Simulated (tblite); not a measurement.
Run report: C5H7BO2, geometry relaxation

The run: geometry relaxation of C5H7BO2. Method and program: GFN2-xTB geometry optimisation, gas phase (tblite 0.8.0).

It belongs to a series of runs on one base structure; here: constitutional isomer.

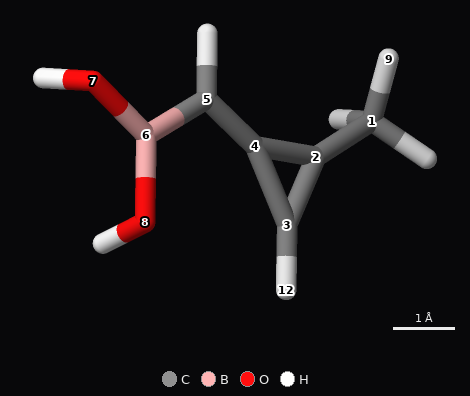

The starting structure (stick view, seen at a tilt; atoms are numbered from 1 in the order of the input). Bond lengths as drawn: B–C 1.57 Å, B–O 1.45 to 1.46 Å, C–C 1.32 to 1.50 Å, C–H 1.08 to 1.11 Å and H–O 0.99 Å.

Input
```
{"job": {"kind": "relax", "xc": "GFN2-xTB", "basis": "xTB"}, "charge": 0, "multiplicity": 1}
C      2.984000     0.188900    -0.178200
C      1.581600    -0.320400    -0.077400
C      0.703400    -1.375300    -0.176200
C      0.205800    -0.076800     0.168000
C     -0.785400     0.735600     0.501600
B     -2.266700     0.228900     0.578300
O     -3.327300     1.165000     0.933300
O     -2.575200    -1.169700     0.331900
H      3.114400     1.040300     0.522000
H      3.688200    -0.615500     0.086000
H      3.158700     0.531100    -1.218000
H      0.497100    -2.416300    -0.394500
H     -0.573400     1.779300     0.705700
H     -3.640400     1.523000     0.068400
H     -2.769100    -1.209900    -0.642600
```

The first line tells a small driver script what to run in tblite; the rest is the geometry in Å.

Machine: 1 CPU thread, shared host.

Launch command:
```bash
OMP_NUM_THREADS=1 python <driver script> task.json out
```

Output
```
step      E/eV     max force
  0    -641.02629    2.324
  1    -641.25869    1.333
  2    -641.34276    0.801
  3    -641.35531    0.871
  4    -641.37212    0.360
  5    -641.38397    0.267
  6    -641.39278    0.376
  7    -641.40949    0.479
  8    -641.43544    0.615
  9    -641.46792    0.746
 10    -641.51160    0.680
 11    -641.57942    0.681
 12    -641.65878    1.208
 13    -641.52144    2.968
 14    -641.73971    1.926
 15    -641.60239    1.593
 16    -641.88175    0.660
 17    -641.93167    0.757
 18    -641.97975    0.883
 19    -642.04928    0.643
 20    -642.09417    0.575
 21    -642.14270    0.425
 22    -642.16059    0.621
 23    -642.17394    0.426
 24    -642.18874    0.337
 25    -642.21605    0.204
 26    -642.22042    0.216
 27    -642.22765    0.186
 28    -642.23123    0.140
 29    -642.23434    0.115
 30    -642.23555    0.098
 31    -642.23660    0.093
 32    -642.23771    0.092
 33    -642.23914    0.108
 34    -642.24057    0.124
 35    -642.24181    0.108
 36    -642.24303    0.099
 37    -642.24472    0.115
 38    -642.24716    0.124
 39    -642.25006    0.118
 40    -642.25263    0.170
 41    -642.25464    0.182
 42    -642.25661    0.158
 43    -642.25898    0.133
 44    -642.26123    0.110
 45    -642.26280    0.083
 46    -642.26388    0.086
 47    -642.26496    0.073
 48    -642.26624    0.076
 49    -642.26742    0.070
 50    -642.26820    0.054
 51    -642.26870    0.054
 52    -642.26917    0.068
 53    -642.26977    0.062
 54    -642.27055    0.075
 55    -642.27139    0.077
 56    -642.27210    0.074
 57    -642.27276    0.056
 58    -642.27331    0.052
 59    -642.27373    0.062
 60    -642.27403    0.038
 61    -642.27427    0.033
 62    -642.27447    0.036
 63    -642.27466    0.032
 64    -642.27486    0.035
 65    -642.27508    0.034
 66    -642.27531    0.033
 67    -642.27549    0.031
 68    -642.27561    0.030
 69    -642.27569    0.024
 70    -642.27575    0.019
 71    -642.27580    0.018
 72    -642.27585    0.015
 73    -642.27588    0.015
 74    -642.27591    0.014
 75    -642.27593    0.013
 76    -642.27595    0.010
 77    -642.27598    0.014
 78    -642.27601    0.024
 79    -642.27607    0.031
 80    -642.27616    0.032
 81    -642.27626    0.029
 82    -642.27634    0.019
 83    -642.27642    0.028
 84    -642.27654    0.043
 85    -642.27674    0.048
 86    -642.27701    0.050
 87    -642.27727    0.037
 88    -642.27747    0.032
 89    -642.27766    0.043
 90    -642.27791    0.052
 91    -642.27821    0.066
 92    -642.27742    0.189
 93    -642.27866    0.061
 94    -642.27886    0.055
 95    -642.27949    0.061
 96    -642.27971    0.043
 97    -642.28003    0.025
 98    -642.28019    0.033
 99    -642.28039    0.041
100    -642.28056    0.041
101    -642.28072    0.031
102    -642.28076    0.013
103    -642.28079    0.018
104    -642.28081    0.014
105    -642.28088    0.012
106    -642.28091    0.016
107    -642.28093    0.019
108    -642.28094    0.010
109    -642.28095    0.007
```

Trajectory as extended XYZ (Å, eV, eV/Å), 7 of the 110 frames kept, from step=0 to step=109
```
15
Properties=species:S:1:pos:R:3:forces:R:3 step=0 energy=-641.02629
C     2.9840    0.1889   -0.1782   -0.6660  -0.1020   0.2250
C     1.5816   -0.3204   -0.0774    0.3700  -1.5350  -0.4190
C     0.7034   -1.3753   -0.1762    1.2830   0.7730  -0.1540
C     0.2058   -0.0768    0.1680   -0.3700   0.2940   0.2380
C    -0.7854    0.7356    0.5016   -1.3960  -0.0750   0.1200
B    -2.2667    0.2289    0.5783   -0.3290  -0.0340   0.5100
O    -3.3273    1.1650    0.9333    0.8150  -0.7250  -1.9600
O    -2.5752   -1.1697    0.3319   -0.0480   1.7020  -1.5810
H     3.1144    1.0403    0.5220   -0.0510  -0.4710  -0.5130
H     3.6882   -0.6155    0.0860   -0.2020   0.3560  -0.2340
H     3.1587    0.5311   -1.2180   -0.0110  -0.1840   0.6210
H     0.4971   -2.4163   -0.3945    0.2050   0.7180   0.1990
H    -0.5734    1.7793    0.7057    0.0850  -0.1200  -0.0200
H    -3.6404    1.5230    0.0684    0.1440  -0.3210   1.3550
H    -2.7691   -1.2099   -0.6426    0.1720  -0.2740   1.6140
15
Properties=species:S:1:pos:R:3:forces:R:3 step=18 energy=-641.97975
C     2.9898    0.1637   -0.1857    0.0960  -0.0090   0.1590
C     1.6229   -0.3538   -0.0539    0.0720   0.0560  -0.0020
C     0.7507   -1.3558   -0.1493    0.1650   0.0590  -0.1350
C     0.2413   -0.0619    0.2512    0.1110  -0.0520   0.0190
C    -0.7581    0.7342    0.5928    0.1010  -0.0470   0.2400
B    -2.2384    0.2907    0.4360    0.2780   0.3150  -0.5360
O    -3.1199    1.3306    0.5685   -0.6020  -0.2900  -0.1480
O    -2.3608   -0.9873   -0.0451   -0.8830   0.0080  -0.0080
H     3.1470    0.9854    0.5100   -0.0560   0.1380  -0.0550
H     3.7221   -0.6047    0.0453    0.0640  -0.1920  -0.0680
H     3.1793    0.5204   -1.2015   -0.1350  -0.0200   0.0990
H     0.5889   -2.3808   -0.3843   -0.0900   0.0480   0.0230
H    -0.5218    1.7535    0.8745   -0.0350  -0.0220  -0.0880
H    -4.0543    1.3525    0.3037    0.6220  -0.5020   0.1670
H    -3.1932   -1.3790   -0.3537    0.2930   0.5090   0.3320
15
Properties=species:S:1:pos:R:3:forces:R:3 step=36 energy=-642.24303
C     3.0485    0.1521   -0.1367    0.0130  -0.0180  -0.0100
C     1.6801   -0.3595   -0.0103    0.0100   0.0320  -0.0240
C     0.7977   -1.3431   -0.1803    0.0050   0.0310  -0.0130
C     0.2891   -0.0539    0.2310   -0.0470  -0.0180   0.0160
C    -0.7199    0.7489    0.5385   -0.0580   0.0180  -0.0780
B    -2.2028    0.3405    0.3680   -0.0350  -0.0190  -0.0840
O    -3.1836    1.2799    0.5314    0.0340   0.0250   0.0250
O    -2.4953   -0.9316   -0.0400   -0.0030  -0.0700  -0.0060
H     3.2192    0.9866    0.5422   -0.0250  -0.0410   0.0040
H     3.7869   -0.6281    0.0447   -0.0230  -0.0150   0.0170
H     3.1817    0.5146   -1.1587    0.0200   0.0160   0.0330
H     0.5855   -2.3518   -0.4454    0.0350   0.0550   0.0240
H    -0.4956    1.7739    0.8030    0.0460   0.0090   0.0100
H    -4.0749    0.9903    0.3294    0.0410   0.0130   0.0520
H    -3.4209   -1.1108   -0.2086   -0.0120  -0.0170   0.0340
15
Properties=species:S:1:pos:R:3:forces:R:3 step=54 energy=-642.27055
C     3.0813    0.1406   -0.0770   -0.0010   0.0000  -0.0050
C     1.6893   -0.3221   -0.0655    0.0140   0.0020  -0.0040
C     0.8236   -1.3156   -0.2565    0.0440  -0.0170   0.0310
C     0.2831   -0.0229    0.0962   -0.0260  -0.0700  -0.0100
C    -0.7472    0.7667    0.3601    0.0240   0.0170  -0.0290
B    -2.2310    0.3325    0.3005    0.0080   0.0080   0.0280
O    -3.1792    1.2781    0.5747   -0.0520   0.0090  -0.0070
O    -2.5600   -0.9530   -0.0261   -0.0410  -0.0280  -0.0180
H     3.2437    0.9109    0.6760   -0.0360  -0.0070  -0.0210
H     3.7692   -0.6874    0.0956   -0.0280   0.0080  -0.0100
H     3.2994    0.5699   -1.0572    0.0070   0.0220   0.0420
H     0.6566   -2.3411   -0.4830   -0.0410   0.0310  -0.0120
H    -0.5407    1.7992    0.6095    0.0390   0.0340  -0.0020
H    -4.0934    0.9947    0.5190    0.0500  -0.0010   0.0070
H    -3.4993   -1.1426   -0.0580    0.0390  -0.0070   0.0070
15
Properties=species:S:1:pos:R:3:forces:R:3 step=73 energy=-642.27588
C     3.0682    0.1417   -0.0551   -0.0070  -0.0020  -0.0020
C     1.6838   -0.3374   -0.0922    0.0020  -0.0010   0.0060
C     0.8181   -1.3322   -0.2755    0.0060   0.0000   0.0030
C     0.2771   -0.0333    0.0482    0.0120   0.0080   0.0020
C    -0.7377    0.7811    0.2963    0.0020  -0.0050  -0.0010
B    -2.2220    0.3459    0.2867   -0.0030   0.0000  -0.0070
O    -3.1709    1.2826    0.5877   -0.0040   0.0040   0.0020
O    -2.5479   -0.9473   -0.0170   -0.0010  -0.0050   0.0010
H     3.1898    0.8808    0.7360    0.0050  -0.0120  -0.0060
H     3.7636   -0.6826    0.1002   -0.0010   0.0080  -0.0090
H     3.3060    0.6244   -1.0044   -0.0010   0.0060   0.0100
H     0.6365   -2.3556   -0.4971   -0.0040   0.0010   0.0030
H    -0.5066    1.8145    0.5240   -0.0040  -0.0060  -0.0020
H    -4.0794    0.9798    0.5764   -0.0040   0.0030  -0.0020
H    -3.4831   -1.1544   -0.0059    0.0020   0.0020   0.0020
15
Properties=species:S:1:pos:R:3:forces:R:3 step=91 energy=-642.27821
C     3.0693    0.1423   -0.0559   -0.0390  -0.0150   0.0250
C     1.6881   -0.3461   -0.0702    0.0070  -0.0210  -0.0620
C     0.8223   -1.3435   -0.2399   -0.0180  -0.0060   0.0070
C     0.2820   -0.0361    0.0525   -0.0110  -0.0360   0.0030
C    -0.7381    0.7803    0.2683    0.0190   0.0030  -0.0120
B    -2.2215    0.3434    0.2703    0.0090   0.0080   0.0070
O    -3.1619    1.2930    0.5538   -0.0220   0.0110  -0.0010
O    -2.5532   -0.9562    0.0041   -0.0010  -0.0130  -0.0070
H     3.2337    0.7636    0.8225    0.0070   0.0330   0.0290
H     3.7812   -0.6806   -0.0557    0.0150  -0.0280  -0.0260
H     3.2366    0.7615   -0.9372    0.0200   0.0120  -0.0110
H     0.6301   -2.3683   -0.4504    0.0320   0.0300   0.0250
H    -0.5128    1.8212    0.4634   -0.0020   0.0080   0.0230
H    -4.0718    0.9961    0.5590   -0.0310  -0.0030  -0.0040
H    -3.4886   -1.1627    0.0236    0.0140   0.0160   0.0050
15
Properties=species:S:1:pos:R:3:forces:R:3 step=109 energy=-642.28095
C     3.0671    0.1451   -0.0684   -0.0030  -0.0060  -0.0020
C     1.6880   -0.3480   -0.0748    0.0010  -0.0010   0.0020
C     0.8271   -1.3555   -0.2004   -0.0040  -0.0050  -0.0010
C     0.2804   -0.0442    0.0564   -0.0040   0.0060   0.0020
C    -0.7376    0.7791    0.2582    0.0020   0.0010   0.0020
B    -2.2234    0.3477    0.2664    0.0000  -0.0010   0.0000
O    -3.1693    1.3034    0.5133    0.0010   0.0000  -0.0020
O    -2.5535   -0.9582    0.0296    0.0010  -0.0030   0.0020
H     3.2820    0.6177    0.8903    0.0000   0.0040  -0.0010
H     3.7778   -0.6620   -0.2402   -0.0010  -0.0020  -0.0010
H     3.1864    0.9023   -0.8436    0.0050   0.0050   0.0020
H     0.6483   -2.3897   -0.3675    0.0010  -0.0010  -0.0030
H    -0.5081    1.8236    0.4293   -0.0030   0.0040   0.0000
H    -4.0800    1.0067    0.5116    0.0030  -0.0010  -0.0010
H    -3.4897   -1.1602    0.0480    0.0000   0.0000   0.0010
```

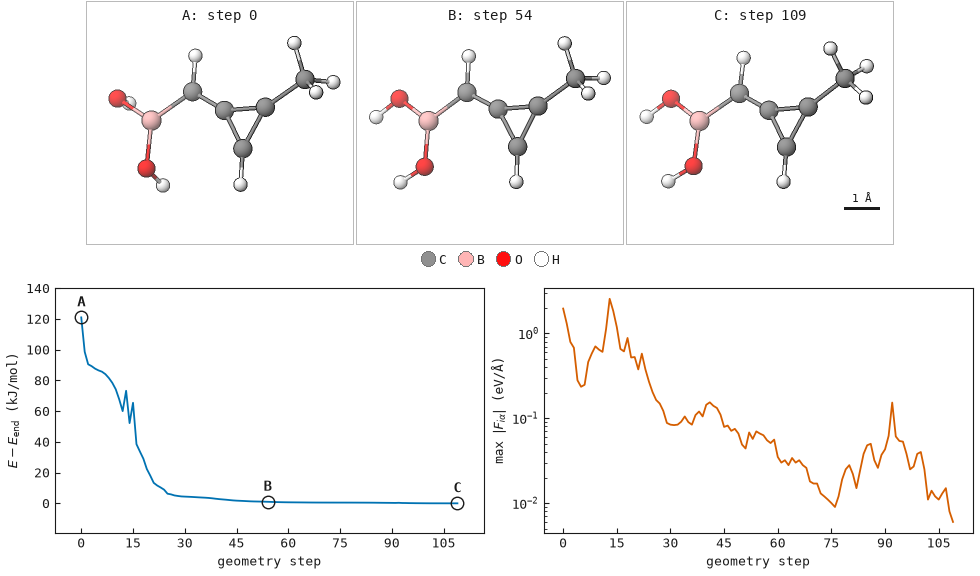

Frames of the relaxation (ball-and-stick view, seen at a tilt) above the curves, on which the letters mark them (steps are counted from 0).

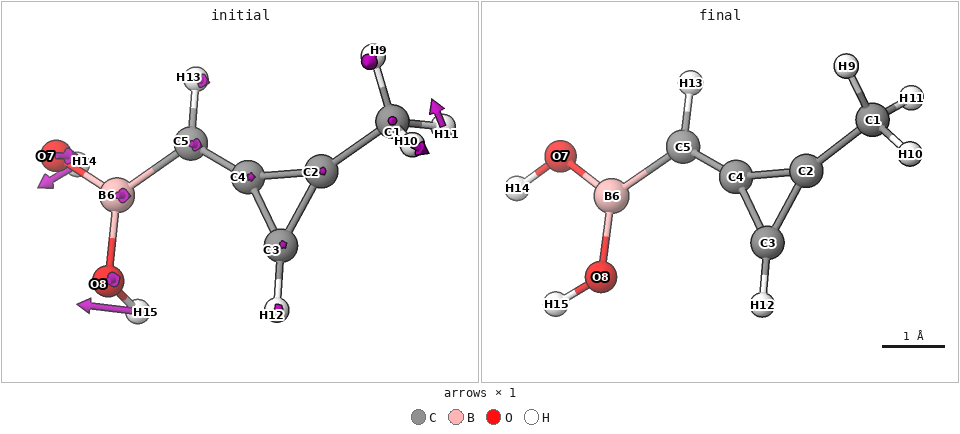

Before (left) and after (right) the relaxation, at one scale (ball-and-stick view, seen at a tilt). The pink arrows give the displacements, at true length. H15 moves most after the best rigid fit: 1.02 Å. Largest moves by element: H 1.02 Å, O 0.46 Å, B 0.33 Å, C 0.25 Å. Among the contacts that change: B6–O7 1.458 → 1.367 Å, B6–O8 1.453 → 1.368 Å, C2–C3 1.376 → 1.331 Å, C1–C2 1.495 → 1.465 Å. Among the angles that change: B6–O7–H14 104.5° → 116.2°, C4–C5–B6 121.4° → 124.4°, C2–C4–C3 57.7° → 54.9°. After 109 geometry steps the energy has fallen by 121.1 kJ/mol. The largest force component goes from 2 to 0.006 eV/Å. (Atoms are counted from 1 in the order of the input.)

Summary

- outcome: converged
- total energy: −642.2810 eV
- wall time: 1.8 s
- peak memory: 0.18 GiB

Hardware used: one thread of Intel Xeon at 2.5 GHz. The machine was shared with other jobs.
